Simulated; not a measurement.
**H on Mo(110): change of the work function**

Aim: the work function of Mo(110) at several coverages of H (hollow site), and the dipole that each adsorbate carries.

Program: an electronic-structure code. Level of theory: plane-wave DFT, PBE, built-in PAW. Results are calculated unless marked as measured.

## Step 1: The structure

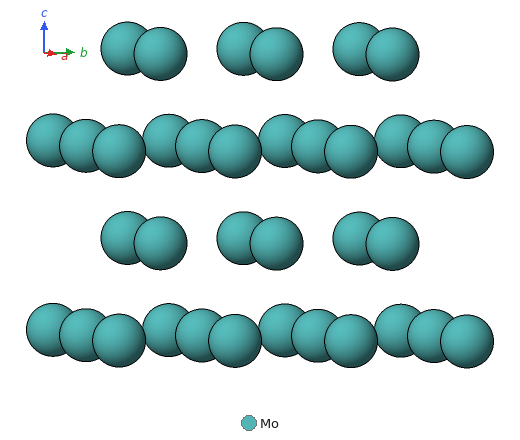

The cell as given, from the side, with the c axis up (molybdenum teal). 2×3×1 cells are drawn. Some periodic images of atoms are drawn too.

The cell holds 4 atoms: 4 Mo. Its edges and angles: a = 2.728 Å, b = 2.728 Å, c = 24.682 Å, α = 90.0°, β = 90.0°, γ = 70.5°. Vacuum lies along c.

## Step 2: The clean slab

The bare slab comes first, as the zero from which every change is counted. The two lowest layers are held at bulk places and the upper ones relax. The dipole correction removes the false field that a one-sided slab makes across the periodic vacuum, so each face gets a flat vacuum level of its own.

Contents of input.yaml:

```yaml
crystal:
  lattice:
    - [2.2273863607, -1.575, 0.0]
    - [2.2273863607, 1.575, 0.0]
    - [0.0, 0.0, 24.6821590822]
  atoms:
    - { symbol: Mo, position: [0.0, 0.0, 0.3646358477] }
    - { symbol: Mo, position: [0.5, 0.5, 0.4548786159] }
    - { symbol: Mo, position: [0.0, 0.0, 0.5451213841] }
    - { symbol: Mo, position: [0.5, 0.5, 0.6353641523] }
kpoints:
  mp_grid: { grid: [12, 12, 1] }
hamiltonian:
  xc: pbe
scf:
  occupations: { method: fermi_dirac, width: 0.1 }
  convergence: { dr2_threshold: 1.0e-08 }
efield:
  axis: 3
  dipole_correction: true
  ramp_position: 0.97
  ramp_width: 0.06
relax:
  f_tol: 0.02
  max_steps: 60
  constraints: [{ sites: [0, 1] }]
output:
  write_potential: true
  write_density: true
  volumetric_format: npy
```

Command:

```bash
$ dft run input.yaml --threads 4 --pin off --max-ram 16384MiB --backend cpu --events-out ev --progress --plain --runs-dir out
```

Numbers of over 12 decimals in the logs are rounded to 6 here.

What it wrote:

```text
Engine: dft, aarch64-unknown-linux-gnu
Pseudopotentials: kind: paw
Pseudopotential: Mo, paw, valence charge 14, recommended cutoff 420 eV (normal), Mo.paw
Functional definition: PBE
  parameter kappa = 0.804
  parameter beta = 0.066725
  exchange = pbe_x(kappa = kappa, mu = beta*pi^2/3)
  correlation = pbe_c(beta = beta)
Crystal: 4 atoms, lattice volume = 173.177 Å³
Basis set: ecut = 420 eV, 3445 PW (Γ), exchange–correlation on 40×40×360 points (8 copies of the dense FFT grid, shifted against one another)
Bands: 34, of which v1, the nominal top of the filled ones, is band 28 counted from 1 (27 counted from 0)
Symmetry: 4 space group operations
k-points: 43 of 144
Non-local potential: Mo, projectors of the file, l = 0: 3, l = 1: 2, l = 2: 2, l = 3: 1
PAW form: soft (Blöchl's): semilocal exchange-correlation on the pseudo side does not see the compensation charge
PAW one-centre angular grid: Mo, 590 points (default); XC on 64 Gauss nodes
Initial density: superposition of atomic densities (neutral atoms: chi_scale 0, normalization atom), corrected by the library's trained network
Initial wavefunctions: pseudopotential atomic-orbital guess
Functional: x = pbe(κ = 0.804, μ = 0.219515), c = pbe(β = 0.066725)
SCF iter   1: F=—  HF=-19821.647128 eV  |F-HF|=—  |Δ(HF+E_count)|=         —  Δρ=3.78e-3  dr2=1.40e-1  ethr=1.77e-3  p=-0.000 e·Å  D=-4.77e-14 V/Å  ΔV_dip=0.00 eV  dr2_dipole=1.17e-6  V_vac-E_F(+/−)=4.86/4.86 eV  ⟨swp⟩=8.9  Hψ=15645  notcnv=0  defer=5
efield: sawtooth ramp at fractional position 0.9700 (set: `efield.ramp_position`, or a place that a band, a saddle search or an elastic batch's reference lends), width 0.0600; the density the first Hamiltonian is built on has a dipole p = -0.000 e·Å; the dipole correction subtracts the counter field D = -4.77e-14 V/Å, which shifts the + side's vacuum level by +0.00 eV against the − side's; the planar-averaged density in the ramp window peaks in size at 1.4e-5 e/Å³
automatic band count: the SCF goes on with 40 bands, as 34 were too few: the levels above may hold too much charge
preconditioner: auto → LDOS  [metal: Δε(μ)=0.026 eV  Ē_g=5.170 eV  σ=0.100 eV  W_gap=0.07  n_scr=16 (ndim 8)  ℏωp=13.8 eV  f_vac=0.563  D(μ)=3.57/eV (n_scr^D=14)  β→1.0]
SCF iter   2: F=—  HF=-19821.643445 eV  |F-HF|=—  |Δ(HF+E_count)|=   3.68e-3  Δρ=1.93e-3  dr2=1.96e-2  ethr=2.50e-4  p=0.000 e·Å  D=4.94e-6 V/Å  ΔV_dip=-0.00 eV  dr2_dipole=1.04e-6  V_vac-E_F(+/−)=4.70/4.70 eV  ⟨swp⟩=2.1  Hψ=2763  notcnv=0  defer=21
SCF iter   3: F=—  HF=-19821.641432 eV  |F-HF|=—  |Δ(HF+E_count)|=   2.01e-3  Δρ=5.02e-4  dr2=1.45e-3  ethr=3.50e-5  p=0.000 e·Å  D=3.71e-6 V/Å  ΔV_dip=-0.00 eV  dr2_dipole=1.26e-7  V_vac-E_F(+/−)=4.72/4.72 eV  ⟨swp⟩=2.2  Hψ=2388  notcnv=0  defer=21
SCF iter   4: F=—  HF=-19821.641192 eV  |F-HF|=—  |Δ(HF+E_count)|=   2.41e-4  Δρ=1.36e-4  dr2=7.48e-5  ethr=2.60e-6  p=0.000 e·Å  D=1.73e-6 V/Å  ΔV_dip=-0.00 eV  dr2_dipole=3.26e-8  V_vac-E_F(+/−)=4.71/4.71 eV  ⟨swp⟩=3.0  Hψ=2598  notcnv=0  defer=21
SCF iter   5: F=—  HF=-19821.641212 eV  |F-HF|=—  |Δ(HF+E_count)|=   2.06e-5  Δρ=3.96e-5  dr2=6.14e-6  ethr=1.34e-7  p=0.000 e·Å  D=1.84e-7 V/Å  ΔV_dip=-0.00 eV  dr2_dipole=7.59e-10  V_vac-E_F(+/−)=4.70/4.70 eV  ⟨swp⟩=2.6  Hψ=2473  notcnv=0  defer=21
SCF iter   6: F=—  HF=-19821.641292 eV  |F-HF|=—  |Δ(HF+E_count)|=   7.97e-5  Δρ=1.55e-5  dr2=8.69e-7  ethr=1.10e-8  p=-0.000 e·Å  D=-9.75e-8 V/Å  ΔV_dip=0.00 eV  dr2_dipole=2.59e-12  V_vac-E_F(+/−)=4.70/4.70 eV  ⟨swp⟩=2.1  Hψ=2413  notcnv=0  defer=21
SCF iter   7: F=—  HF=-19821.641293 eV  |F-HF|=—  |Δ(HF+E_count)|=   4.78e-7  Δρ=4.02e-6  dr2=7.38e-8  ethr=1.55e-9  p=-0.000 e·Å  D=-1.25e-7 V/Å  ΔV_dip=0.00 eV  dr2_dipole=3.69e-11  V_vac-E_F(+/−)=4.69/4.69 eV  ⟨swp⟩=2.1  Hψ=2303  notcnv=0  defer=21
SCF iter   8: F=-19821.641293 eV  HF=-19821.641293 eV  |F-HF|=4.27e-9  |Δ(HF+E_count)|=   8.39e-8  Δρ=1.47e-6  dr2=6.62e-9  ethr=1.79e-11  p=-0.000 e·Å  D=-2.43e-8 V/Å  ΔV_dip=0.00 eV  dr2_dipole=1.83e-12  V_vac-E_F(+/−)=4.69/4.69 eV  ⟨swp⟩=10.7  Hψ=11440  notcnv=0
SCF 1 converged in 8 iterations: F = -19821.641293 eV  dr2 = 6.62e-9
  greatest PAW one-centre occupation: 0.998 electrons in one spin orbital (limit 2), on the Mo atom at site 0 (counted from 0), in its partial waves of l = 0
relax step   1: F+E_penalty+E_count = -19821.64129266 eV  Δ(F+E_penalty+E_count) = +0.000e0 eV  max|allowed force component| = 6.071e-1 eV/Å  Δτ_max = 0.0000 Å  (8 SCF iters, accepted)
Bands: 40, of which v1, the nominal top of the filled ones, is band 28 counted from 1 (27 counted from 0)
Initial density: handed on by an earlier stage of this run
Initial wavefunctions: those handed on with the density
iter 1 solved again at ethr=6.81e-4 eV; its pass at ethr=3.10e-3 eV (dr2=3.81e-1 eV) is discarded
SCF iter   1: F=—  HF=-19821.655302 eV  |F-HF|=—  |Δ(HF+E_count)|=         —  Δρ=9.01e-3  dr2=3.79e-1  ethr=6.81e-4  p=0.000 e·Å  D=7.11e-7 V/Å  ΔV_dip=-0.00 eV  dr2_dipole=2.16e-3  V_vac-E_F(+/−)=4.71/4.71 eV  ⟨swp⟩=1.6  Hψ=6582  notcnv=0  defer=26
efield: sawtooth ramp at fractional position 0.9700 (set: `efield.ramp_position`, or a place that a band, a saddle search or an elastic batch's reference lends), width 0.0600; the density the first Hamiltonian is built on has a dipole p = 0.000 e·Å; the dipole correction subtracts the counter field D = 7.11e-7 V/Å, which shifts the + side's vacuum level by -0.00 eV against the − side's; the planar-averaged density in the ramp window peaks in size at 3.6e-6 e/Å³
preconditioner: auto → LDOS  [metal: Δε(μ)=0.032 eV  Ē_g=5.280 eV  σ=0.100 eV  W_gap=0.08  n_scr=16 (ndim 8)  ℏωp=13.8 eV  f_vac=0.569  D(μ)=3.64/eV (n_scr^D=14)  β→1.0]
SCF iter   2: F=—  HF=-19821.637650 eV  |F-HF|=—  |Δ(HF+E_count)|=   1.77e-2  Δρ=4.01e-3  dr2=1.08e-1  ethr=6.78e-4  p=0.007 e·Å  D=7.44e-3 V/Å  ΔV_dip=-0.18 eV  dr2_dipole=1.22e-3  V_vac-E_F(+/−)=4.51/4.69 eV  ⟨swp⟩=2.3  Hψ=2710  notcnv=0  defer=26
SCF iter   3: F=—  HF=-19821.629266 eV  |F-HF|=—  |Δ(HF+E_count)|=   8.38e-3  Δρ=1.79e-3  dr2=1.82e-2  ethr=1.92e-4  p=0.006 e·Å  D=6.37e-3 V/Å  ΔV_dip=-0.16 eV  dr2_dipole=2.87e-4  V_vac-E_F(+/−)=4.55/4.71 eV  ⟨swp⟩=2.4  Hψ=3010  notcnv=0  defer=26
SCF iter   4: F=—  HF=-19821.625514 eV  |F-HF|=—  |Δ(HF+E_count)|=   3.75e-3  Δρ=4.20e-4  dr2=7.00e-4  ethr=3.26e-5  p=0.007 e·Å  D=7.29e-3 V/Å  ΔV_dip=-0.18 eV  dr2_dipole=1.75e-5  V_vac-E_F(+/−)=4.52/4.70 eV  ⟨swp⟩=3.0  Hψ=2790  notcnv=0  defer=26
[...]
SCF iter   2: F=—  HF=-19821.665870 eV  |F-HF|=—  |Δ(HF+E_count)|=   3.93e-3  Δρ=2.32e-3  dr2=4.41e-2  ethr=1.98e-4  p=0.006 e·Å  D=6.20e-3 V/Å  ΔV_dip=-0.15 eV  dr2_dipole=3.08e-3  V_vac-E_F(+/−)=4.55/4.71 eV  ⟨swp⟩=2.0  Hψ=2812  notcnv=0  defer=26
SCF iter   3: F=—  HF=-19821.662933 eV  |F-HF|=—  |Δ(HF+E_count)|=   2.94e-3  Δρ=8.29e-4  dr2=4.40e-3  ethr=7.87e-5  p=0.006 e·Å  D=6.03e-3 V/Å  ΔV_dip=-0.15 eV  dr2_dipole=6.38e-4  V_vac-E_F(+/−)=4.55/4.70 eV  ⟨swp⟩=2.0  Hψ=2291  notcnv=0  defer=26
SCF iter   4: F=—  HF=-19821.662283 eV  |F-HF|=—  |Δ(HF+E_count)|=   6.51e-4  Δρ=2.74e-4  dr2=4.17e-4  ethr=7.86e-6  p=0.005 e·Å  D=5.31e-3 V/Å  ΔV_dip=-0.13 eV  dr2_dipole=6.02e-5  V_vac-E_F(+/−)=4.57/4.70 eV  ⟨swp⟩=3.5  Hψ=3106  notcnv=0  defer=26
SCF iter   5: F=—  HF=-19821.662246 eV  |F-HF|=—  |Δ(HF+E_count)|=   3.68e-5  Δρ=7.82e-5  dr2=1.95e-5  ethr=7.45e-7  p=0.005 e·Å  D=5.03e-3 V/Å  ΔV_dip=-0.12 eV  dr2_dipole=1.51e-6  V_vac-E_F(+/−)=4.57/4.70 eV  ⟨swp⟩=2.5  Hψ=2546  notcnv=0  defer=26
SCF iter   6: F=—  HF=-19821.662253 eV  |F-HF|=—  |Δ(HF+E_count)|=   7.25e-6  Δρ=2.97e-5  dr2=1.84e-6  ethr=3.47e-8  p=0.005 e·Å  D=4.92e-3 V/Å  ΔV_dip=-0.12 eV  dr2_dipole=6.05e-9  V_vac-E_F(+/−)=4.57/4.70 eV  ⟨swp⟩=2.1  Hψ=2333  notcnv=0  defer=26
SCF iter   7: F=—  HF=-19821.662328 eV  |F-HF|=—  |Δ(HF+E_count)|=   7.45e-5  Δρ=1.27e-5  dr2=5.17e-7  ethr=3.28e-9  p=0.005 e·Å  D=4.84e-3 V/Å  ΔV_dip=-0.12 eV  dr2_dipole=2.83e-8  V_vac-E_F(+/−)=4.58/4.70 eV  ⟨swp⟩=2.1  Hψ=2436  notcnv=0  defer=26
SCF iter   8: F=—  HF=-19821.662328 eV  |F-HF|=—  |Δ(HF+E_count)|=   8.29e-8  Δρ=2.78e-6  dr2=3.22e-8  ethr=9.24e-10  p=0.005 e·Å  D=4.83e-3 V/Å  ΔV_dip=-0.12 eV  dr2_dipole=1.60e-9  V_vac-E_F(+/−)=4.58/4.70 eV  ⟨swp⟩=2.8  Hψ=3061  notcnv=0  defer=26
SCF iter   9: F=-19821.662328 eV  HF=-19821.662328 eV  |F-HF|=6.62e-9  |Δ(HF+E_count)|=   1.90e-8  Δρ=8.02e-7  dr2=1.26e-9  ethr=1.79e-11  p=0.005 e·Å  D=4.82e-3 V/Å  ΔV_dip=-0.12 eV  dr2_dipole=8.06e-15  V_vac-E_F(+/−)=4.58/4.70 eV  ⟨swp⟩=10.1  Hψ=11130  notcnv=0
SCF 3 converged in 9 iterations: F = -19821.662328 eV  dr2 = 1.26e-9
relax step   3: F+E_penalty+E_count = -19821.66232783 eV  Δ(F+E_penalty+E_count) = -2.104e-2 eV  max|allowed force component| = 1.718e-1 eV/Å  Δτ_max = 0.0695 Å  (9 SCF iters, accepted)
SCF iter   1: F=—  HF=-19821.663916 eV  |F-HF|=—  |Δ(HF+E_count)|=         —  Δρ=8.39e-4  dr2=3.50e-3  ethr=6.23e-5  p=0.005 e·Å  D=4.82e-3 V/Å  ΔV_dip=-0.12 eV  dr2_dipole=1.17e-4  V_vac-E_F(+/−)=4.57/4.69 eV  ⟨swp⟩=2.4  Hψ=3395  notcnv=0  defer=26
efield: sawtooth ramp at fractional position 0.9700 (set: `efield.ramp_position`, or a place that a band, a saddle search or an elastic batch's reference lends), width 0.0600; the density the first Hamiltonian is built on has a dipole p = 0.005 e·Å; the dipole correction subtracts the counter field D = 4.82e-3 V/Å, which shifts the + side's vacuum level by -0.12 eV against the − side's; the planar-averaged density in the ramp window peaks in size at 4.2e-6 e/Å³
preconditioner: auto → LDOS  [metal: Δε(μ)=0.010 eV  Ē_g=5.198 eV  σ=0.100 eV  W_gap=0.02  n_scr=16 (ndim 8)  ℏωp=13.8 eV  f_vac=0.567  D(μ)=3.47/eV (n_scr^D=14)  β→1.0]
SCF iter   2: F=—  HF=-19821.663778 eV  |F-HF|=—  |Δ(HF+E_count)|=   1.38e-4  Δρ=4.26e-4  dr2=1.37e-3  ethr=6.24e-6  p=0.004 e·Å  D=4.06e-3 V/Å  ΔV_dip=-0.10 eV  dr2_dipole=2.10e-5  V_vac-E_F(+/−)=4.60/4.70 eV  ⟨swp⟩=2.0  Hψ=2569  notcnv=0  defer=26
SCF iter   3: F=—  HF=-19821.663680 eV  |F-HF|=—  |Δ(HF+E_count)|=   9.75e-5  Δρ=1.70e-4  dr2=1.67e-4  ethr=2.44e-6  p=0.004 e·Å  D=4.18e-3 V/Å  ΔV_dip=-0.10 eV  dr2_dipole=3.14e-6  V_vac-E_F(+/−)=4.59/4.69 eV  ⟨swp⟩=2.0  Hψ=2242  notcnv=0  defer=26
SCF iter   4: F=—  HF=-19821.663648 eV  |F-HF|=—  |Δ(HF+E_count)|=   3.23e-5  Δρ=4.02e-5  dr2=5.53e-6  ethr=2.98e-7  p=0.004 e·Å  D=4.07e-3 V/Å  ΔV_dip=-0.10 eV  dr2_dipole=5.62e-7  V_vac-E_F(+/−)=4.60/4.70 eV  ⟨swp⟩=3.4  Hψ=3040  notcnv=0  defer=26
SCF iter   5: F=—  HF=-19821.663725 eV  |F-HF|=—  |Δ(HF+E_count)|=   7.67e-5  Δρ=1.23e-5  dr2=5.71e-7  ethr=9.88e-9  p=0.004 e·Å  D=3.99e-3 V/Å  ΔV_dip=-0.10 eV  dr2_dipole=4.19e-8  V_vac-E_F(+/−)=4.60/4.70 eV  ⟨swp⟩=2.7  Hψ=2627  notcnv=0  defer=26
SCF iter   6: F=—  HF=-19821.663725 eV  |F-HF|=—  |Δ(HF+E_count)|=   2.10e-7  Δρ=3.79e-6  dr2=5.79e-8  ethr=1.02e-9  p=0.004 e·Å  D=3.95e-3 V/Å  ΔV_dip=-0.10 eV  dr2_dipole=2.24e-9  V_vac-E_F(+/−)=4.60/4.70 eV  ⟨swp⟩=2.3  Hψ=2351  notcnv=0  defer=26
SCF iter   7: F=-19821.663725 eV  HF=-19821.663725 eV  |F-HF|=3.88e-9  |Δ(HF+E_count)|=   3.93e-8  Δρ=1.56e-6  dr2=8.52e-9  ethr=1.79e-11  p=0.004 e·Å  D=3.94e-3 V/Å  ΔV_dip=-0.10 eV  dr2_dipole=2.54e-10  V_vac-E_F(+/−)=4.60/4.70 eV  ⟨swp⟩=10.8  Hψ=11535  notcnv=0
SCF 4 converged in 7 iterations: F = -19821.663725 eV  dr2 = 8.52e-9
relax step   4: F+E_penalty+E_count = -19821.66372504 eV  Δ(F+E_penalty+E_count) = -1.397e-3 eV  max|allowed force component| = 6.160e-3 eV/Å  Δτ_max = 0.0105 Å  (7 SCF iters, accepted)
NSCF: frozen V_eff on 43 k-points
the band table was solved once a step of the walk had ended and its energy, with any forces and stress, was formed, with the checks that follow a solve (8320 applications of the Hamiltonian). They found nothing against the state; the energy, forces and stress were not computed again (output.eigenvalues in the input reference)
SCF converged after 7 iterations
Free energy (F): -19821.663725 eV
Harris-Foulkes:  -19821.663725 eV  (|F-HF|=3.88e-9)
Internal energy: -19821.546906 eV  (E = F + TS)
E sigma→0 (E₀):  -19821.605316 eV
Entropy (-TS):   -0.116819 eV (-29.205 meV/atom)
Fermi energy:    4.749028 eV
Dipole field:    D = 0.003959 V/Å  (p = 0.003789 e·Å, saw-weighted, corrected)
Work function:   Φ+ = 4.5981 eV   Φ− = 4.6959 eV
Levels:          The Fermi level and band energies are counted from a zero that moves with the ramp; work functions are not
--- Per-component energies (eV) ---
  E_band       = -1128.803101
  E_kinetic    = 1758.636077
  E_local      = -73076.344926  (includes V_loc(G=0)·N_el)
  E_nonlocal   = 573.008626
  E_hartree    = 35551.714988
  E_xc         = -730.509318
  E_vxc        = -911.323818  (∫ρ·V_xc dr)
  E_paw        = -12805.328642  (= ΣΔE_a)
  E_vpaw       = -576.218629  (= ΣTr[D̂ρ^β])
  E_aug_tail   = 0.000170  (compensation charges beyond the density's cutoff)
  E_efield     = 0.000007  (sawtooth field / dipole correction)
  E_vefield    = 0.002053  (∫n·V_field dr)
  E_ewald      = 28907.276112
  E_smearing   = -0.116819  (= −TS)
  E_closure    = -0.000000  (closes the sum)
  Σ components = -19821.663725   (vs F -19821.663725, Δ=0.00e0)
--- Forces (eV/Å), atoms counted from 1 ---
  atom   1  Mo     0.00000000     0.00000000     0.48968382
  atom   2  Mo     0.00000000    -0.00000000    -0.48732685
  atom   3  Mo     0.00000000    -0.00000000    -0.00615989
  atom   4  Mo     0.00000000     0.00000000     0.00374740
  max |Σ_I F_I| component: 5.55e-5 eV/Å
--- Band table (eV; the first three rows and the last of 43) ---
  k-point 0: bands = [... 24 lower, 3.2679, 3.3587, 3.5222, 3.7666, 4.8655, 5.1015, 5.8499, 5.9160, ... 8 higher]
  k-point 1: bands = [... 24 lower, 3.1262, 3.2374, 3.5562, 3.9741, 4.5550, 5.1890, 5.4643, 5.7715, ... 8 higher]
  k-point 2: bands = [... 24 lower, 2.9540, 3.0742, 3.7021, 3.9784, 4.4501, 4.6794, 5.6510, 5.7078, ... 8 higher]
  k-point 42: bands = [... 24 lower, 3.2412, 5.2680, 5.2859, 5.5507, 5.7353, 6.1980, 7.4154, 7.7054, ... 8 higher]
--- Relaxed structure (4 steps of the walk, 3 accepted, 0 SCFs on fresh bases) ---
  F+E_penalty+E_count = -19821.66372504 eV   max|allowed force component| = 6.160e-3 eV/Å
  atoms:
    - { symbol: Mo, position: [0.0, 0.0, 0.364636] }
    - { symbol: Mo, position: [0.500000, 0.500000, 0.454879] }
    - { symbol: Mo, position: [-3.9180990042764115e-19, 3.9180990042764115e-19, 0.546022] }
    - { symbol: Mo, position: [0.500000, 0.500000, 0.632974] }
```

The job ended after 26 s (4 threads of Arm Neoverse V1, shared host; peak memory 0.59 GiB; 1.7 min of CPU time).

Relaxation path:

```tsv
step	energy less that of the first step (eV)	largest force component (eV/Å)
1	0.0000	0.6071
2	0.0156	0.8030
3	-0.0210	0.1718
4	-0.0224	0.0062
```

Relaxation step 2 was tried and not accepted.

The run keeps the 4 symmetry operations that it works with, so distortions that break them were not tested.

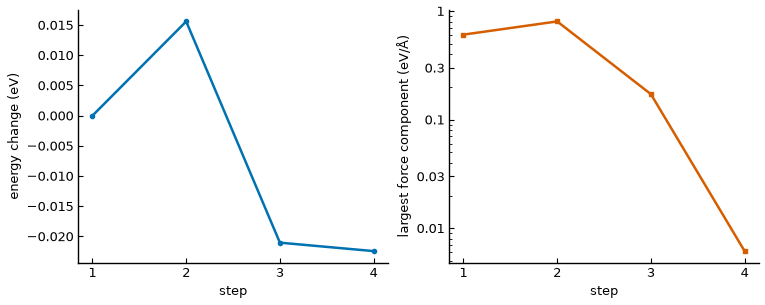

Energy and largest force along the relaxation.

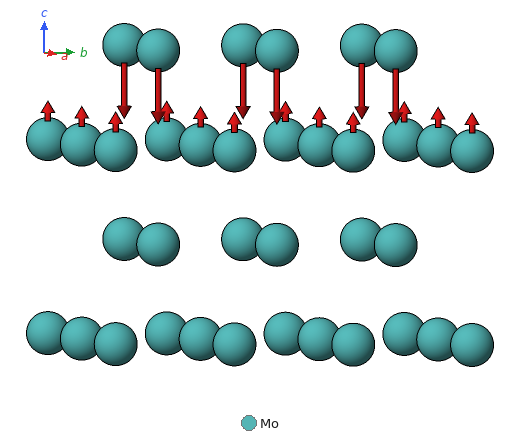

Displacements in the relaxation, exaggerated; the longest in the cell stands for 0.06 Å. 2×3×1 cells are drawn. Some periodic images of atoms are drawn too.

The atoms that moved most (Å):

```tsv
atom	dx	dy	dz	length
Mo4	0.000	0.000	-0.059	0.059
Mo3	0.000	0.000	0.022	0.022
```

Final coordinates:

```xyz
4
Lattice="2.2274 -1.5750 0.0000 2.2274 1.5750 0.0000 0.0000 0.0000 24.6822" Properties=species:S:1:pos:R:3
Mo    0.0000    0.0000    9.0000
Mo    2.2274    0.0000   11.2274
Mo    0.0000    0.0000   13.4770
Mo    2.2274    0.0000   15.6232
```

Numbers from this step:

* energy at zero smearing: -19821.6053 eV
* work function, upper face: 4.598 eV
* work function, lower face: 4.696 eV
* dipole along the normal: 0.003789 e·Å
* step between the vacuum levels: -0.09771 eV

Running mean over 2.227 Å of the planar mean; the ramp of the sawtooth is left out. Electron's electrostatic potential energy less the Fermi level against z:

```tsv
z (Å)	electron's electrostatic potential energy less the Fermi level (eV)
4	4.69
5	4.68
6	4.55
7	3.21
8	-5.98
9	-12.4
10	-12.7
11	-12.9
12	-12.7
13	-12.8
14	-13.4
15	-13.3
16	-11.5
17	-1.49
18	3.99
19	4.54
20	4.59
21	4.60
```

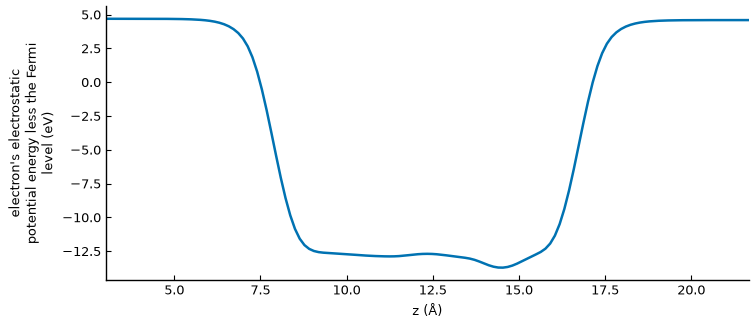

Electron's electrostatic potential energy less the Fermi level against z.

The relaxation took 4 steps and lowered the energy by 0.022 eV; the largest force on the free atoms ends at 0.0062 eV/Å.

The work function of the upper face is 4.60 eV.

[end of part 1 of 4]

[Logs are printed without paths, hosts, clocks, repeated set-up lines and the standing remarks that a program may print on its own settings, such as how far it seeks lower states.]

[Hosts, paths, dates, database ids (printed as entryN), source tags and the programs' standing remarks are cut or masked in the printed files.]

[Maps of the electrostatic potential energy from the program leave out the sawtooth potential of an applied field or a dipole correction, so their vacuum need not be flat; planar profiles and work functions include it.]
